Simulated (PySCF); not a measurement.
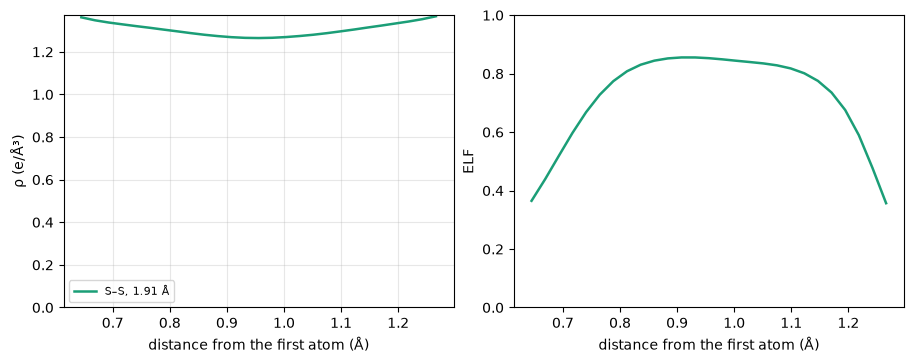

S2 (triplet). Electron density and electron localisation function along straight lines between neighbouring atoms. The curves leave out the atomic cores.

Method: PySCF, PBE0/def2-SVPD, non-relativistic Hamiltonian with scalar-relativistic core potentials where named, at a bond length of 1.911 Å.

Question: What kind of bonding do the profiles show?

Answer: S–S (1.91 Å): ρ at the midpoint is about 1.3 e/Å³; the ELF peaks at about 0.85 between the atoms (localised, covalent bonding).
